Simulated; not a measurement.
Run report: WHBrCl$_{4}$F$_{2}$, molecular dynamics (part 1 of 3)

The run: molecular dynamics of WHBrCl$_{4}$F$_{2}$. Method and program: RKS PBE/def2-SVP.

It belongs to a series of runs on one base structure; here: dynamics from the highest image of the converged band.

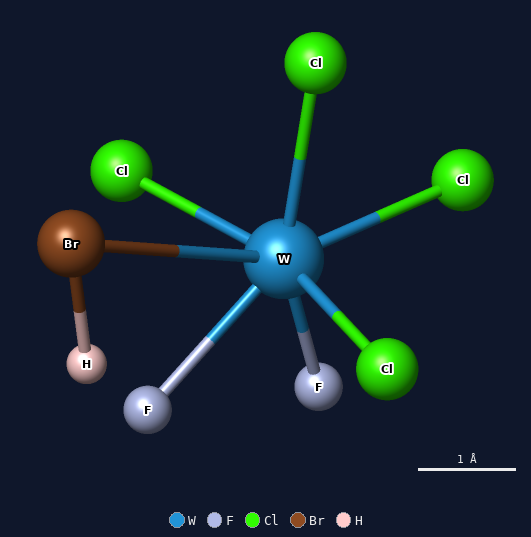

*The input geometry (ball-and-stick view, seen at a tilt). Sticks mark near contacts.*

Bond lengths as drawn: Br–H 1.62 Å, Br–W 3.11 Å, Cl–W 2.29 to 2.33 Å and F–W 1.89 to 2.12 Å.

### The input
```yaml
crystal:
  periodic: [false, false, false]
  atoms:
    - { symbol: W, position_ang: [0.169846, 0.155596, -0.142713] }
    - { symbol: F, position_ang: [0.529073, -0.348242, 1.884633] }
    - { symbol: Cl, position_ang: [2.447197, -0.048919, -0.270442] }
    - { symbol: Cl, position_ang: [0.225821, 2.162056, -1.325249] }
    - { symbol: Cl, position_ang: [-1.914731, 0.645673, 0.66999] }
    - { symbol: F, position_ang: [-0.092406, -1.699315, 0.069491] }
    - { symbol: Cl, position_ang: [-0.388083, -0.582532, -2.276393] }
    - { symbol: Br, position_ang: [0.97063, 2.344202, 1.918386] }
    - { symbol: H, position_ang: [0.799753, 0.77318, 2.292395] }
basis:
  gaussian: { orbitals: def2-SVP }
hamiltonian:
  xc: pbe
md:
  timestep: 0.5
  n_steps: 200
  ensemble: nve
  temperature: 100.0
  initial_velocities: maxwell_boltzmann
  seed: 2699
```

Machine: 4 threads of Intel Xeon @ 2.50GHz (Skylake/Cascade Lake), 12 GiB of memory available, shared host.

Launch command:
```bash
dft run input.yaml --threads 4 --pin off --max-ram 5120MiB --backend cpu --events-out ev --progress --plain --runs-dir out
```

### The program's output
```
Engine: dft, x86_64-unknown-linux-gnu
Functional definition: PBE
  parameter kappa = 0.804
  parameter beta = 0.06672455060314922
  exchange = pbe_x(kappa = kappa, mu = beta*pi^2/3)
  correlation = pbe_c(beta = beta)
1786 factors; their error is unknown
mean field evaluation 1: about -127348.1520 eV, gradient 6.1e1 eV
mean field evaluation 2: about -127054.7541 eV, gradient 3.5e2 eV
mean field evaluation 4: about -127353.3259 eV, gradient 3.4e1 eV
mean field evaluation 8: about -127355.9447 eV, gradient 1.8e0 eV
mean field evaluation 16: about -127355.8085 eV, gradient 3.8e-2 eV
mean field evaluation 32: about -127350.1940 eV, gradient 1.4e1 eV
mean field -127355.80849173 eV, -4680.2396372037 hartree, gradient 4.7e-5 eV, S^2 0.000000; 2 other end points of the search recorded, 0 dependent functions left out
the calculation of the forces begins
reference -127355.80856235 eV, -4680.2396397987 hartree; 68, 68 occupied and 101, 101 virtual orbitals, 1786 factors
md step     0: t =     0.00 fs  T =   100.0 K  F+E_penalty+E_count = -127355.80849173 eV  E_kin = 0.090482 eV  conserved = -127355.71800973 eV  (69 SCF iters)
these checks for a lower state are left out or cut short: starts, cluster_reference, orbital_swaps, neighbouring_geometries, increment
1786 factors; their error is unknown
mean field -127355.80836396 eV, -4680.2396325080 hartree, gradient 1.3e-5 eV, S^2 0.000000; 0 other end points of the search recorded, 0 dependent functions left out
the calculation of the forces begins
reference -127355.80843457 eV, -4680.2396351031 hartree; 68, 68 occupied and 101, 101 virtual orbitals, 1786 factors
md step     1: t =     0.50 fs  T =    99.9 K  F+E_penalty+E_count = -127355.80836396 eV  E_kin = 0.090354 eV  conserved = -127355.71800963 eV  (36 SCF iters)
[... from here on the SCF iterations and repeated set-up lines of each step are left out, up to the last step ...]
md step     2: t =     1.00 fs  T =    99.3 K  F+E_penalty+E_count = -127355.80786659 eV  E_kin = 0.089858 eV  conserved = -127355.71800908 eV  (36 SCF iters)
md step     3: t =     1.50 fs  T =    98.4 K  F+E_penalty+E_count = -127355.80700854 eV  E_kin = 0.089000 eV  conserved = -127355.71800808 eV  (36 SCF iters)
md step     4: t =     2.00 fs  T =    97.0 K  F+E_penalty+E_count = -127355.80580576 eV  E_kin = 0.087799 eV  conserved = -127355.71800671 eV  (36 SCF iters)
md step     5: t =     2.50 fs  T =    95.4 K  F+E_penalty+E_count = -127355.80428055 eV  E_kin = 0.086276 eV  conserved = -127355.71800483 eV  (36 SCF iters)
md step     6: t =     3.00 fs  T =    93.3 K  F+E_penalty+E_count = -127355.80246165 eV  E_kin = 0.084459 eV  conserved = -127355.71800273 eV  (36 SCF iters)
md step     7: t =     3.50 fs  T =    91.0 K  F+E_penalty+E_count = -127355.80038277 eV  E_kin = 0.082382 eV  conserved = -127355.71800034 eV  (36 SCF iters)
md step     8: t =     4.00 fs  T =    88.5 K  F+E_penalty+E_count = -127355.79808220 eV  E_kin = 0.080084 eV  conserved = -127355.71799772 eV  (36 SCF iters)
md step     9: t =     4.50 fs  T =    85.8 K  F+E_penalty+E_count = -127355.79560182 eV  E_kin = 0.077607 eV  conserved = -127355.71799493 eV  (36 SCF iters)
md step    10: t =     5.00 fs  T =    82.9 K  F+E_penalty+E_count = -127355.79298608 eV  E_kin = 0.074994 eV  conserved = -127355.71799207 eV  (36 SCF iters)
md step    11: t =     5.50 fs  T =    79.9 K  F+E_penalty+E_count = -127355.79028083 eV  E_kin = 0.072292 eV  conserved = -127355.71798923 eV  (36 SCF iters)
md step    12: t =     6.00 fs  T =    76.9 K  F+E_penalty+E_count = -127355.78753212 eV  E_kin = 0.069546 eV  conserved = -127355.71798636 eV  (36 SCF iters)
md step    13: t =     6.50 fs  T =    73.8 K  F+E_penalty+E_count = -127355.78478539 eV  E_kin = 0.066802 eV  conserved = -127355.71798364 eV  (36 SCF iters)
md step    14: t =     7.00 fs  T =    70.8 K  F+E_penalty+E_count = -127355.78208407 eV  E_kin = 0.064103 eV  conserved = -127355.71798110 eV  (36 SCF iters)
md step    15: t =     7.50 fs  T =    68.0 K  F+E_penalty+E_count = -127355.77946864 eV  E_kin = 0.061490 eV  conserved = -127355.71797874 eV  (36 SCF iters)
md step    16: t =     8.00 fs  T =    65.2 K  F+E_penalty+E_count = -127355.77697596 eV  E_kin = 0.058999 eV  conserved = -127355.71797672 eV  (36 SCF iters)
md step    17: t =     8.50 fs  T =    62.6 K  F+E_penalty+E_count = -127355.77463822 eV  E_kin = 0.056663 eV  conserved = -127355.71797502 eV  (36 SCF iters)
md step    18: t =     9.00 fs  T =    60.2 K  F+E_penalty+E_count = -127355.77248263 eV  E_kin = 0.054509 eV  conserved = -127355.71797366 eV  (36 SCF iters)
md step    19: t =     9.50 fs  T =    58.1 K  F+E_penalty+E_count = -127355.77053100 eV  E_kin = 0.052558 eV  conserved = -127355.71797265 eV  (36 SCF iters)
md step    20: t =    10.00 fs  T =    56.2 K  F+E_penalty+E_count = -127355.76879955 eV  E_kin = 0.050828 eV  conserved = -127355.71797195 eV  (36 SCF iters)
md step    21: t =    10.50 fs  T =    54.5 K  F+E_penalty+E_count = -127355.76729912 eV  E_kin = 0.049328 eV  conserved = -127355.71797161 eV  (36 SCF iters)
md step    22: t =    11.00 fs  T =    53.1 K  F+E_penalty+E_count = -127355.76603516 eV  E_kin = 0.048064 eV  conserved = -127355.71797158 eV  (36 SCF iters)
md step    23: t =    11.50 fs  T =    52.0 K  F+E_penalty+E_count = -127355.76500816 eV  E_kin = 0.047036 eV  conserved = -127355.71797177 eV  (36 SCF iters)
md step    24: t =    12.00 fs  T =    51.1 K  F+E_penalty+E_count = -127355.76421430 eV  E_kin = 0.046242 eV  conserved = -127355.71797226 eV  (36 SCF iters)
md step    25: t =    12.50 fs  T =    50.5 K  F+E_penalty+E_count = -127355.76364567 eV  E_kin = 0.045673 eV  conserved = -127355.71797296 eV  (37 SCF iters)
md step    26: t =    13.00 fs  T =    50.1 K  F+E_penalty+E_count = -127355.76329102 eV  E_kin = 0.045317 eV  conserved = -127355.71797384 eV  (37 SCF iters)
md step    27: t =    13.50 fs  T =    49.9 K  F+E_penalty+E_count = -127355.76313624 eV  E_kin = 0.045161 eV  conserved = -127355.71797479 eV  (37 SCF iters)
md step    28: t =    14.00 fs  T =    49.9 K  F+E_penalty+E_count = -127355.76316512 eV  E_kin = 0.045189 eV  conserved = -127355.71797590 eV  (37 SCF iters)
md step    29: t =    14.50 fs  T =    50.2 K  F+E_penalty+E_count = -127355.76335973 eV  E_kin = 0.045382 eV  conserved = -127355.71797723 eV  (37 SCF iters)
md step    30: t =    15.00 fs  T =    50.5 K  F+E_penalty+E_count = -127355.76370043 eV  E_kin = 0.045722 eV  conserved = -127355.71797848 eV  (37 SCF iters)
md step    31: t =    15.50 fs  T =    51.0 K  F+E_penalty+E_count = -127355.76416715 eV  E_kin = 0.046187 eV  conserved = -127355.71797976 eV  (37 SCF iters)
md step    32: t =    16.00 fs  T =    51.7 K  F+E_penalty+E_count = -127355.76473892 eV  E_kin = 0.046758 eV  conserved = -127355.71798082 eV  (37 SCF iters)
md step    33: t =    16.50 fs  T =    52.4 K  F+E_penalty+E_count = -127355.76539527 eV  E_kin = 0.047413 eV  conserved = -127355.71798213 eV  (37 SCF iters)
md step    34: t =    17.00 fs  T =    53.2 K  F+E_penalty+E_count = -127355.76611504 eV  E_kin = 0.048132 eV  conserved = -127355.71798340 eV  (37 SCF iters)
md step    35: t =    17.50 fs  T =    54.0 K  F+E_penalty+E_count = -127355.76687768 eV  E_kin = 0.048893 eV  conserved = -127355.71798460 eV  (36 SCF iters)
md step    36: t =    18.00 fs  T =    54.9 K  F+E_penalty+E_count = -127355.76766319 eV  E_kin = 0.049677 eV  conserved = -127355.71798578 eV  (36 SCF iters)
md step    37: t =    18.50 fs  T =    55.8 K  F+E_penalty+E_count = -127355.76845231 eV  E_kin = 0.050465 eV  conserved = -127355.71798690 eV  (57 SCF iters)
md step    38: t =    19.00 fs  T =    56.6 K  F+E_penalty+E_count = -127355.76922675 eV  E_kin = 0.051239 eV  conserved = -127355.71798794 eV  (35 SCF iters)
md step    39: t =    19.50 fs  T =    57.4 K  F+E_penalty+E_count = -127355.76996939 eV  E_kin = 0.051980 eV  conserved = -127355.71798890 eV  (35 SCF iters)
md step    40: t =    20.00 fs  T =    58.2 K  F+E_penalty+E_count = -127355.77066451 eV  E_kin = 0.052675 eV  conserved = -127355.71798973 eV  (35 SCF iters)
md step    41: t =    20.50 fs  T =    58.9 K  F+E_penalty+E_count = -127355.77129803 eV  E_kin = 0.053308 eV  conserved = -127355.71799051 eV  (34 SCF iters)
md step    42: t =    21.00 fs  T =    59.5 K  F+E_penalty+E_count = -127355.77185726 eV  E_kin = 0.053866 eV  conserved = -127355.71799092 eV  (34 SCF iters)
md step    43: t =    21.50 fs  T =    60.1 K  F+E_penalty+E_count = -127355.77233214 eV  E_kin = 0.054341 eV  conserved = -127355.71799142 eV  (35 SCF iters)
md step    44: t =    22.00 fs  T =    60.5 K  F+E_penalty+E_count = -127355.77271394 eV  E_kin = 0.054722 eV  conserved = -127355.71799181 eV  (34 SCF iters)
md step    45: t =    22.50 fs  T =    60.8 K  F+E_penalty+E_count = -127355.77299625 eV  E_kin = 0.055004 eV  conserved = -127355.71799213 eV  (35 SCF iters)
md step    46: t =    23.00 fs  T =    61.0 K  F+E_penalty+E_count = -127355.77317450 eV  E_kin = 0.055182 eV  conserved = -127355.71799226 eV  (35 SCF iters)
md step    47: t =    23.50 fs  T =    61.1 K  F+E_penalty+E_count = -127355.77324640 eV  E_kin = 0.055254 eV  conserved = -127355.71799226 eV  (35 SCF iters)
md step    48: t =    24.00 fs  T =    61.0 K  F+E_penalty+E_count = -127355.77321156 eV  E_kin = 0.055219 eV  conserved = -127355.71799222 eV  (35 SCF iters)
md step    49: t =    24.50 fs  T =    60.9 K  F+E_penalty+E_count = -127355.77307129 eV  E_kin = 0.055079 eV  conserved = -127355.71799201 eV  (35 SCF iters)
md step    50: t =    25.00 fs  T =    60.6 K  F+E_penalty+E_count = -127355.77282872 eV  E_kin = 0.054837 eV  conserved = -127355.71799173 eV  (35 SCF iters)
md step    51: t =    25.50 fs  T =    60.2 K  F+E_penalty+E_count = -127355.77248846 eV  E_kin = 0.054497 eV  conserved = -127355.71799136 eV  (35 SCF iters)
md step    52: t =    26.00 fs  T =    59.8 K  F+E_penalty+E_count = -127355.77205648 eV  E_kin = 0.054066 eV  conserved = -127355.71799092 eV  (35 SCF iters)
md step    53: t =    26.50 fs  T =    59.2 K  F+E_penalty+E_count = -127355.77153988 eV  E_kin = 0.053549 eV  conserved = -127355.71799038 eV  (35 SCF iters)
md step    54: t =    27.00 fs  T =    58.5 K  F+E_penalty+E_count = -127355.77094696 eV  E_kin = 0.052957 eV  conserved = -127355.71798984 eV  (35 SCF iters)
md step    55: t =    27.50 fs  T =    57.8 K  F+E_penalty+E_count = -127355.77028675 eV  E_kin = 0.052298 eV  conserved = -127355.71798924 eV  (35 SCF iters)
md step    56: t =    28.00 fs  T =    57.0 K  F+E_penalty+E_count = -127355.76956925 eV  E_kin = 0.051581 eV  conserved = -127355.71798863 eV  (35 SCF iters)
md step    57: t =    28.50 fs  T =    56.2 K  F+E_penalty+E_count = -127355.76880509 eV  E_kin = 0.050817 eV  conserved = -127355.71798796 eV  (35 SCF iters)
md step    58: t =    29.00 fs  T =    55.3 K  F+E_penalty+E_count = -127355.76800562 eV  E_kin = 0.050018 eV  conserved = -127355.71798725 eV  (35 SCF iters)
md step    59: t =    29.50 fs  T =    54.4 K  F+E_penalty+E_count = -127355.76718281 eV  E_kin = 0.049196 eV  conserved = -127355.71798654 eV  (35 SCF iters)
md step    60: t =    30.00 fs  T =    53.5 K  F+E_penalty+E_count = -127355.76634908 eV  E_kin = 0.048363 eV  conserved = -127355.71798578 eV  (35 SCF iters)
md step    61: t =    30.50 fs  T =    52.5 K  F+E_penalty+E_count = -127355.76551728 eV  E_kin = 0.047532 eV  conserved = -127355.71798501 eV  (35 SCF iters)
md step    62: t =    31.00 fs  T =    51.6 K  F+E_penalty+E_count = -127355.76470028 eV  E_kin = 0.046716 eV  conserved = -127355.71798399 eV  (35 SCF iters)
md step    63: t =    31.50 fs  T =    50.8 K  F+E_penalty+E_count = -127355.76391163 eV  E_kin = 0.045928 eV  conserved = -127355.71798318 eV  (35 SCF iters)
md step    64: t =    32.00 fs  T =    49.9 K  F+E_penalty+E_count = -127355.76316405 eV  E_kin = 0.045182 eV  conserved = -127355.71798239 eV  (36 SCF iters)
md step    65: t =    32.50 fs  T =    49.2 K  F+E_penalty+E_count = -127355.76247003 eV  E_kin = 0.044488 eV  conserved = -127355.71798174 eV  (35 SCF iters)
md step    66: t =    33.00 fs  T =    48.5 K  F+E_penalty+E_count = -127355.76184107 eV  E_kin = 0.043860 eV  conserved = -127355.71798116 eV  (36 SCF iters)
md step    67: t =    33.50 fs  T =    47.9 K  F+E_penalty+E_count = -127355.76128762 eV  E_kin = 0.043307 eV  conserved = -127355.71798072 eV  (36 SCF iters)
md step    68: t =    34.00 fs  T =    47.3 K  F+E_penalty+E_count = -127355.76081852 eV  E_kin = 0.042838 eV  conserved = -127355.71798036 eV  (36 SCF iters)
md step    69: t =    34.50 fs  T =    46.9 K  F+E_penalty+E_count = -127355.76044089 eV  E_kin = 0.042461 eV  conserved = -127355.71798012 eV  (36 SCF iters)
md step    70: t =    35.00 fs  T =    46.6 K  F+E_penalty+E_count = -127355.76016015 eV  E_kin = 0.042180 eV  conserved = -127355.71798029 eV  (85 SCF iters)
md step    71: t =    35.50 fs  T =    46.4 K  F+E_penalty+E_count = -127355.75997888 eV  E_kin = 0.041999 eV  conserved = -127355.71798038 eV  (36 SCF iters)
md step    72: t =    36.00 fs  T =    46.3 K  F+E_penalty+E_count = -127355.75989844 eV  E_kin = 0.041918 eV  conserved = -127355.71798060 eV  (36 SCF iters)
md step    73: t =    36.50 fs  T =    46.3 K  F+E_penalty+E_count = -127355.75991821 eV  E_kin = 0.041937 eV  conserved = -127355.71798088 eV  (36 SCF iters)
md step    74: t =    37.00 fs  T =    46.5 K  F+E_penalty+E_count = -127355.76003650 eV  E_kin = 0.042055 eV  conserved = -127355.71798128 eV  (36 SCF iters)
md step    75: t =    37.50 fs  T =    46.7 K  F+E_penalty+E_count = -127355.76025011 eV  E_kin = 0.042269 eV  conserved = -127355.71798085 eV  (36 SCF iters)
md step    76: t =    38.00 fs  T =    47.1 K  F+E_penalty+E_count = -127355.76055880 eV  E_kin = 0.042578 eV  conserved = -127355.71798113 eV  (36 SCF iters)
md step    77: t =    38.50 fs  T =    47.5 K  F+E_penalty+E_count = -127355.76096145 eV  E_kin = 0.042980 eV  conserved = -127355.71798124 eV  (36 SCF iters)
md step    78: t =    39.00 fs  T =    48.1 K  F+E_penalty+E_count = -127355.76146026 eV  E_kin = 0.043479 eV  conserved = -127355.71798117 eV  (36 SCF iters)
md step    79: t =    39.50 fs  T =    48.7 K  F+E_penalty+E_count = -127355.76206077 eV  E_kin = 0.044080 eV  conserved = -127355.71798101 eV  (36 SCF iters)
md step    80: t =    40.00 fs  T =    49.5 K  F+E_penalty+E_count = -127355.76277192 eV  E_kin = 0.044792 eV  conserved = -127355.71798036 eV  (36 SCF iters)
md step    81: t =    40.50 fs  T =    50.4 K  F+E_penalty+E_count = -127355.76360695 eV  E_kin = 0.045627 eV  conserved = -127355.71797952 eV  (36 SCF iters)
md step    82: t =    41.00 fs  T =    51.5 K  F+E_penalty+E_count = -127355.76458152 eV  E_kin = 0.046603 eV  conserved = -127355.71797831 eV  (36 SCF iters)
md step    83: t =    41.50 fs  T =    52.8 K  F+E_penalty+E_count = -127355.76571315 eV  E_kin = 0.047736 eV  conserved = -127355.71797744 eV  (36 SCF iters)
md step    84: t =    42.00 fs  T =    54.2 K  F+E_penalty+E_count = -127355.76701687 eV  E_kin = 0.049040 eV  conserved = -127355.71797682 eV  (35 SCF iters)
md step    85: t =    42.50 fs  T =    55.8 K  F+E_penalty+E_count = -127355.76850321 eV  E_kin = 0.050526 eV  conserved = -127355.71797680 eV  (35 SCF iters)
md step    86: t =    43.00 fs  T =    57.7 K  F+E_penalty+E_count = -127355.77017369 eV  E_kin = 0.052196 eV  conserved = -127355.71797744 eV  (36 SCF iters)
md step    87: t =    43.50 fs  T =    59.7 K  F+E_penalty+E_count = -127355.77201799 eV  E_kin = 0.054039 eV  conserved = -127355.71797901 eV  (36 SCF iters)
md step    88: t =    44.00 fs  T =    61.9 K  F+E_penalty+E_count = -127355.77401104 eV  E_kin = 0.056029 eV  conserved = -127355.71798162 eV  (35 SCF iters)
```

The PBE/def2-SVP dynamics run behind this (9 atoms in its input) took 13 min of wall time on 4 threads of Intel Xeon Platinum 8259CL (Skylake/Cascade Lake). The machine was shared with other jobs. The program was a development build.
